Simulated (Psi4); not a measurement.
# Run report: SiNH₅Cl (charge −1), interaction calculation

SiNH₅Cl, charge −1, computed with B97-D3(BJ)/def2-SVPD, RKS (Psi4 1.11).

The run did not end well.

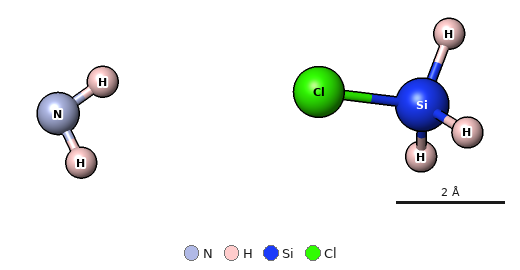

The structure as given in the input (ball-and-stick view, seen at a tilt). Bond lengths as drawn: Cl–Si 2.05 Å, H–N 1.03 Å and H–Si 1.48 Å.

Input (calc.dat)
```
memory 1600 mb

molecule {
  -1 1
  N      0.342200    -0.203000     0.168700
  H      0.125500     0.801200     0.156000
  H     -0.467700    -0.598200    -0.324700
  --
  0 1
  Si    -3.475330     4.356180    -3.395400
  Cl    -1.799200     3.169900    -3.377490
  H     -4.499590     3.736350    -2.523910
  H     -3.970500     4.449920    -4.787710
  H     -3.107900     5.697410    -2.886780
  symmetry c1
  no_reorient
  no_com
}

set basis def2-SVPD
set reference rks

e_tot, wfn = energy("b97-d3bj", bsse_type='vmfc', return_wfn=True)
```

Machine: 1 thread of AMD EPYC (Zen 3), 24 GiB of memory available, shared host.

Command:
```bash
psi4 -i calc.dat -o calc.out -n 1
```

The program's output
```
Psi4 1.11 release

  //>>>>>>>>>>>>>>>>>>>>>>>>>>>>>>>>>>>//
  //   ManyBody Setup: N-Body Levels 2 //
  //<<<<<<<<<<<<<<<<<<<<<<<<<<<<<<<<<<<//

    Model chemistry "(auto)" (§A):          5
        Number of 1-body computations:      4 (nocp: 2, cp: 2, vmfc_compute: 4)
        Number of 2-body computations:      1 (nocp: 1, cp: 1, vmfc_compute: 1)

    -----------------------------------------------------------------------
                               Psi4 1.11 release

    h
    h
    h

    -----------------------------------------------------------------------

    Memory:     1.5 GiB
    Threads:    1
                ecpint, einsums, f̶o̶r̶t̶e̶, gauxc, gcp, g̶d̶m̶a̶, geometric, g̶p̶u̶_̶d̶f̶c̶c̶,
                i̶n̶t̶e̶g̶r̶a̶t̶o̶r̶x̶x̶, i̶p̶i̶, libefp, m̶d̶i̶, m̶p̶2̶d̶, m̶r̶c̶c̶, ooo,
                o̶p̶e̶n̶f̶e̶r̶m̶i̶o̶n̶p̶s̶i̶4̶, pcmsolver, p̶s̶i̶4̶f̶o̶c̶k̶c̶i̶, p̶s̶i̶x̶a̶s̶,
                p̶y̶e̶i̶n̶s̶u̶m̶s̶, r̶e̶s̶p̶, s̶i̶m̶i̶n̶t̶, s̶n̶s̶m̶p̶2̶,
                v̶2̶r̶d̶m̶_̶c̶a̶s̶s̶c̶f̶

   => Loading Basis Set <=

    Name: DEF2-SVPD
    Role: ORBITAL
    Keyword: BASIS

   => B97-D3BJ: Empirical Dispersion <=

        s6 =       1.000000
        s8 =       2.260900
        a1 =       0.554500
        a2 =       3.229700

         ---------------------------------------------------------
                                   SCF
                              RKS Reference
                        1 Threads,   1525 MiB Core
         ---------------------------------------------------------

  ==> Geometry <==

    Molecular point group: c1
    Full point group: C1

    Geometry (in Bohr), charge = -1, multiplicity = 1:

       Center              X                  Y                   Z               Mass
    ------------   -----------------  -----------------  -----------------  -----------------
         N            0.646664280132    -0.383614403468     0.318796797365    14.003074004430
         H            0.237160628745     1.514048571717     0.294797275571     1.007825032230
         H           -0.883824908877    -1.130434168249    -0.613594072936     1.007825032230

  Running in c1 symmetry.

  Rotational constants: A =     13.16403  B =      6.22176  C =      4.22492 [cm^-1]
  Rotational constants: A = 394647.80441  B = 186523.67597  C = 126659.96471 [MHz]
  Nuclear repulsion =    7.542852415995389

  Charge       = -1
  Multiplicity = 1
  Electrons    = 10
  Nalpha       = 5
  Nbeta        = 5

  ==> Algorithm <==

  SCF Algorithm Type is DF.
  DIIS enabled.
  MOM disabled.
  Fractional occupation disabled.
  Guess Type is SAD.
  Energy threshold   = 1.00e-06
  Density threshold  = 1.00e-06
  Integral threshold = 1.00e-12

  ==> Primary Basis <==

  Basis Set: DEF2-SVPD
    Blend: DEF2-SVPD
    Number of shells: 16
    Number of basis functions: 36
    Number of Cartesian functions: 38
    Spherical Harmonics?: true
    Max angular momentum: 2

  ==> DFT Potential <==

   => LibXC <=

    Version 7.1.2

   => Composite Functional: B97-D3BJ <=

    B97-D3BJ GGA Exchange-Correlation Functional

    Deriv               =              1
    GGA                 =           TRUE
    Meta                =          FALSE

    Exchange Hybrid     =          FALSE
    MP2 Hybrid          =          FALSE

   => Exchange-Correlation Functionals <=

    1.0000       Becke 97-D

   => LibXC Density Thresholds  <==

    XC_GGA_XC_B97_D:  1.00E-14

   => Molecular Quadrature <=

    Radial Scheme          =       TREUTLER
    Pruning Scheme         =           NONE
    Nuclear Scheme         =       TREUTLER

    Blocking Scheme        =         OCTREE
    BS radius alpha        =              1
    Pruning alpha          =              1
    Radial Points          =             75
    Spherical Points       =            302
    Total Points           =          66279
    Total Blocks           =            544
    Max Points             =            256
    Max Functions          =             36
    Weights Tolerance      =       1.00E-15

   => Loading Basis Set <=

    Name: (DEF2-SVPD AUX)
    Role: JKFIT
    Keyword: DF_BASIS_SCF

  ==> Integral Setup <==

  DFHelper Memory: AOs need 0.001 GiB; user supplied 1.048 GiB.
  SCF_SUBTYPE=INCORE selected. In-core MEM_DF algorithm will be used.
  Using in-core AOs.

  ==> MemDFJK: Density-Fitted J/K Matrices <==

    J tasked:                   Yes
    K tasked:                    No
    wK tasked:                   No
    Memory [MiB]:              1073
    Algorithm:                 Core
    Schwarz Cutoff:           1E-12
    Mask sparsity (%):       0.0000
    Fitting Condition:        1E-10

   => Auxiliary Basis Set <=

  Basis Set: (DEF2-SVPD AUX)
    Blend: DEF2-UNIVERSAL-JKFIT
    Number of shells: 37
    Number of basis functions: 113
    Number of Cartesian functions: 133
    Spherical Harmonics?: true
    Max angular momentum: 4

  Cached 100.0% of DFT collocation blocks in 0.069 [GiB].

  Minimum eigenvalue in the overlap matrix is 2.9316055240E-03.
  Reciprocal condition number of the overlap matrix is 5.7161621122E-04.
    Using symmetric orthogonalization.

  ==> Pre-Iterations <==

  SCF Guess: Superposition of Atomic Densities via on-the-fly atomic UHF (no occupation information).

   -------------------------
    Irrep   Nso     Nmo
   -------------------------
     A         36      36
   -------------------------
    Total      36      36
   -------------------------

  ==> Iterations <==

                           Total Energy        Delta E     RMS |[F,P]|

   @DF-RKS iter SAD:   -55.43619315254539   -5.54362e+01   0.00000e+00
   @DF-RKS iter   1:   -55.34403855670359    9.21546e-02   2.69717e-02 ADIIS/DIIS
   @DF-RKS iter   2:   -52.71880990049108    2.62523e+00   4.90288e-02 ADIIS/DIIS
   @DF-RKS iter   3:   -55.80898718785166   -3.09018e+00   5.09144e-03 ADIIS/DIIS
   @DF-RKS iter   4:   -55.82193668887278   -1.29495e-02   1.07804e-03 ADIIS/DIIS
   @DF-RKS iter   5:   -55.82269508807847   -7.58399e-04   3.15090e-04 ADIIS/DIIS
   @DF-RKS iter   6:   -55.82275647166134   -6.13836e-05   8.38444e-05 DIIS
   @DF-RKS iter   7:   -55.82276084900291   -4.37734e-06   6.09124e-06 DIIS
   @DF-RKS iter   8:   -55.82276087423820   -2.52353e-08   3.14425e-07 DIIS
  Energy and wave function converged.

  ==> Post-Iterations <==

   Electrons on quadrature grid:
      Ntotal   =   10.0000001687 ; deviation = 1.687e-07

    Orbital Energies [Eh]
    ---------------------

    Doubly Occupied:

       1A    -13.651679     2A     -0.394221     3A     -0.078740
       4A      0.058756     5A      0.128974

    Virtual:

       6A      0.245569     7A      0.316480     8A      0.385391
       9A      0.407384    10A      0.418310    11A      0.428542
      12A      0.437832    13A      0.552627    14A      0.602954
      15A      0.619312    16A      0.639602    17A      0.656743
      18A      0.784619    19A      0.799532    20A      1.059646
      21A      1.183512    22A      1.252246    23A      1.298977
      24A      1.453588    25A      1.592208    26A      1.843385
      27A      1.980508    28A      2.027779    29A      2.112120
      30A      2.329618    31A      2.395410    32A      2.784514
      33A      2.874824    34A      3.038990    35A      3.354031
      36A      3.729804

    Final Occupation by Irrep:
              A
    DOCC [     5 ]
    NA   [     5 ]
    NB   [     5 ]

  @DF-RKS Final Energy:   -55.82276087423820

   => Energetics <=

    Nuclear Repulsion Energy =              7.5428524159953891
    One-Electron Energy =                 -93.3303291740952545
    Two-Electron Energy =                  37.7404630627173603
    DFT Exchange-Correlation Energy =      -7.7741348853089356
    Empirical Dispersion Energy =          -0.0016122935467532
    VV10 Nonlocal Energy =                  0.0000000000000000
    Total Energy =                        -55.8227608742381989

Computation Completed

Properties will be evaluated at   0.000000,   0.000000,   0.000000 [a0]

Properties computed using the SCF density matrix

 Multipole Moments:

 ------------------------------------------------------------------------------------
     Multipole            Electronic (a.u.)      Nuclear  (a.u.)        Total (a.u.)
 ------------------------------------------------------------------------------------

 L = 1.  Multiply by 2.5417464519 to convert [e a0] to [Debye]
 Dipole X            :         -4.6814795            3.8799857           -0.8014938
 Dipole Y            :          2.7771585           -2.3016864            0.4754720
 Dipole Z            :         -2.3079054            1.9127808           -0.3951246
 Magnitude           :                                                    1.0122201

 ------------------------------------------------------------------------------------

	total time  =          2 seconds =       0.03 minutes

    Psi4 run time: 0:00:01.55

    -----------------------------------------------------------------------
                               Psi4 1.11 release

    h
    h
    h

    -----------------------------------------------------------------------

    Memory:     1.5 GiB
    Threads:    1
                ecpint, einsums, f̶o̶r̶t̶e̶, gauxc, gcp, g̶d̶m̶a̶, geometric, g̶p̶u̶_̶d̶f̶c̶c̶,
                i̶n̶t̶e̶g̶r̶a̶t̶o̶r̶x̶x̶, i̶p̶i̶, libefp, m̶d̶i̶, m̶p̶2̶d̶, m̶r̶c̶c̶, ooo,
                o̶p̶e̶n̶f̶e̶r̶m̶i̶o̶n̶p̶s̶i̶4̶, pcmsolver, p̶s̶i̶4̶f̶o̶c̶k̶c̶i̶, p̶s̶i̶x̶a̶s̶,
                p̶y̶e̶i̶n̶s̶u̶m̶s̶, r̶e̶s̶p̶, s̶i̶m̶i̶n̶t̶, s̶n̶s̶m̶p̶2̶,
                v̶2̶r̶d̶m̶_̶c̶a̶s̶s̶c̶f̶

   => Loading Basis Set <=

    Name: DEF2-SVPD
    Role: ORBITAL
    Keyword: BASIS

   => B97-D3BJ: Empirical Dispersion <=

        s6 =       1.000000
        s8 =       2.260900
        a1 =       0.554500
        a2 =       3.229700

         ---------------------------------------------------------
                                   SCF
                              RKS Reference
                        1 Threads,   1525 MiB Core
         ---------------------------------------------------------

  ==> Geometry <==

    Molecular point group: c1
    Full point group: C1

    Geometry (in Bohr), charge = 0, multiplicity = 1:

       Center              X                  Y                   Z               Mass
    ------------   -----------------  -----------------  -----------------  -----------------
         SI          -6.567421895587     8.231987153197    -6.416376086379    27.976926534650
         CL          -3.399995244924     5.990242845089    -6.382531091473    34.968852682000
         H           -8.502992776849     7.060678208854    -4.769498665304     1.007825032230
         H           -7.503157581130     8.409130080197    -9.047460668116     1.007825032230
         H           -5.873079825310    10.766544524445    -5.455223584449     1.007825032230

  Running in c1 symmetry.

  Rotational constants: A =      0.48198  B =      0.00776  C =      0.00765 [cm^-1]
  Rotational constants: A =  14449.49003  B =    232.51709  C =    229.45400 [MHz]
  Nuclear repulsion =   86.337112676969852

  Charge       = 0
  Multiplicity = 1
  Electrons    = 34
  Nalpha       = 17
  Nbeta        = 17

  ==> Algorithm <==

  SCF Algorithm Type is DF.
  DIIS enabled.
  MOM disabled.
  Fractional occupation disabled.
  Guess Type is SAD.
  Energy threshold   = 1.00e-06
  Density threshold  = 1.00e-06
  Integral threshold = 1.00e-12

  ==> Primary Basis <==

  Basis Set: DEF2-SVPD
    Blend: DEF2-SVPD
    Number of shells: 33
    Number of basis functions: 75
    Number of Cartesian functions: 79
    Spherical Harmonics?: true
    Max angular momentum: 2

  ==> DFT Potential <==

   => LibXC <=

    Version 7.1.2

   => Composite Functional: B97-D3BJ <=

    B97-D3BJ GGA Exchange-Correlation Functional

    Deriv               =              1
    GGA                 =           TRUE
    Meta                =          FALSE

    Exchange Hybrid     =          FALSE
    MP2 Hybrid          =          FALSE

   => Exchange-Correlation Functionals <=

    1.0000       Becke 97-D

   => LibXC Density Thresholds  <==

    XC_GGA_XC_B97_D:  1.00E-14

   => Molecular Quadrature <=

    Radial Scheme          =       TREUTLER
    Pruning Scheme         =           NONE
    Nuclear Scheme         =       TREUTLER

    Blocking Scheme        =         OCTREE
    BS radius alpha        =              1
    Pruning alpha          =              1
    Radial Points          =             75
    Spherical Points       =            302
    Total Points           =         109257
    Total Blocks           =            866
    Max Points             =            256
    Max Functions          =             75
    Weights Tolerance      =       1.00E-15

   => Loading Basis Set <=

    Name: (DEF2-SVPD AUX)
    Role: JKFIT
    Keyword: DF_BASIS_SCF

  ==> Integral Setup <==

  DFHelper Memory: AOs need 0.015 GiB; user supplied 0.902 GiB.
  SCF_SUBTYPE=INCORE selected. In-core MEM_DF algorithm will be used.
  Using in-core AOs.

  ==> MemDFJK: Density-Fitted J/K Matrices <==

    J tasked:                   Yes
    K tasked:                    No
    wK tasked:                   No
    Memory [MiB]:               923
    Algorithm:                 Core
    Schwarz Cutoff:           1E-12
    Mask sparsity (%):       0.1778
    Fitting Condition:        1E-10

   => Auxiliary Basis Set <=

  Basis Set: (DEF2-SVPD AUX)
    Blend: DEF2-UNIVERSAL-JKFIT
    Number of shells: 94
    Number of basis functions: 310
    Number of Cartesian functions: 370
    Spherical Harmonics?: true
    Max angular momentum: 4

  Cached 100.0% of DFT collocation blocks in 0.216 [GiB].

  Minimum eigenvalue in the overlap matrix is 5.2358728323E-04.
  Reciprocal condition number of the overlap matrix is 7.9504655573E-05.
    Using symmetric orthogonalization.

  ==> Pre-Iterations <==

  SCF Guess: Superposition of Atomic Densities via on-the-fly atomic UHF (no occupation information).

   -------------------------
    Irrep   Nso     Nmo
   -------------------------
     A         75      75
   -------------------------
    Total      75      75
   -------------------------

  ==> Iterations <==

                           Total Energy        Delta E     RMS |[F,P]|

   @DF-RKS iter SAD:  -751.11060071004158   -7.51111e+02   0.00000e+00
   @DF-RKS iter   1:  -751.27316046805242   -1.62560e-01   3.86675e-03 ADIIS/DIIS
   @DF-RKS iter   2:  -751.29077419677481   -1.76137e-02   3.35414e-03 ADIIS/DIIS
   @DF-RKS iter   3:  -751.32749226125713   -3.67181e-02   5.12924e-04 ADIIS/DIIS
   @DF-RKS iter   4:  -751.32854291868023   -1.05066e-03   7.65469e-05 DIIS
   @DF-RKS iter   5:  -751.32856491789357   -2.19992e-05   4.17695e-05 DIIS
   @DF-RKS iter   6:  -751.32857082819089   -5.91030e-06   5.85159e-06 DIIS
   @DF-RKS iter   7:  -751.32857096724786   -1.39057e-07   8.97873e-07 DIIS
  Energy and wave function converged.

  ==> Post-Iterations <==

   Electrons on quadrature grid:
      Ntotal   =   33.9999984238 ; deviation = -1.576e-06

    Orbital Energies [Eh]
    ---------------------

    Doubly Occupied:

       1A   -100.631949     2A    -65.449451     3A     -9.234676
       4A     -7.076660     5A     -7.069445     6A     -7.069445
       7A     -5.147624     8A     -3.570569     9A     -3.566005
      10A     -3.566005    11A     -0.763061    12A     -0.499815
      13A     -0.361629    14A     -0.347113    15A     -0.347106
      16A     -0.284483    17A     -0.284478

    Virtual:

      18A     -0.035569    19A     -0.003561    20A      0.013734
      21A      0.013745    22A      0.050664    23A      0.063305
      24A      0.063305    25A      0.096561    26A      0.096565
      27A      0.099311    28A      0.114780    29A      0.152790
      30A      0.152795    31A      0.188416    32A      0.188420
      33A      0.211454    34A      0.244195    35A      0.244207
      36A      0.259795    37A      0.266783    38A      0.282869
      39A      0.282875    40A      0.307305    41A      0.340649
      42A      0.340660    43A      0.348111    44A      0.392889
      45A      0.392896    46A      0.402762    47A      0.577552
      48A      0.577558    49A      0.602355    50A      0.612281
      51A      0.612288    52A      0.700470    53A      0.700474
      54A      0.703643    55A      0.805748    56A      0.892723
      57A      0.892730    58A      0.923197    59A      0.923208
      60A      0.945671    61A      0.995485    62A      0.995516
      63A      1.069986    64A      1.099741    65A      1.099752
      66A      1.415894    67A      1.508254    68A      1.608233
      69A      1.608241    70A      1.706749    71A      1.798884
      72A      1.798902    73A      1.955712    74A      2.175885
      75A      2.175943

    Final Occupation by Irrep:
              A
    DOCC [    17 ]
    NA   [    17 ]
    NB   [    17 ]

  @DF-RKS Final Energy:  -751.32857096724786

   => Energetics <=

    Nuclear Repulsion Energy =             86.3371126769698520
    One-Electron Energy =               -1209.9629434409832811
    Two-Electron Energy =                 422.6287861956161009
    DFT Exchange-Correlation Energy =     -50.3235512253847403
    Empirical Dispersion Energy =          -0.0079751734657262
    VV10 Nonlocal Energy =                  0.0000000000000000
    Total Energy =                       -751.3285709672478561

Computation Completed

Properties will be evaluated at   0.000000,   0.000000,   0.000000 [a0]

Properties computed using the SCF density matrix

 Multipole Moments:

 ------------------------------------------------------------------------------------
     Multipole            Electronic (a.u.)      Nuclear  (a.u.)        Total (a.u.)
 ------------------------------------------------------------------------------------

 L = 1.  Multiply by 2.5417464519 to convert [e a0] to [Debye]
 Dipole X            :        171.1900682         -171.6230559           -0.4329877
 Dipole Y            :       -243.0117808          243.3183013            0.3065205
 Dipole Z            :        217.5998066         -217.6044767           -0.0046701
 Magnitude           :                                                    0.5305234

 ------------------------------------------------------------------------------------

	total time  =          2 seconds =       0.03 minutes

    Psi4 run time: 0:00:02.57
```

What the run reported

| quantity | value |
| --- | --- |
| outcome | not converged |
| wall time | 50 s |
| peak memory | 0.67 GiB |

Diagnosis

The run did not converge: “psi4.driver.p4util.exceptions.SCFConvergenceError: Could not converge SCF” Its last values aren't those of a finished run.
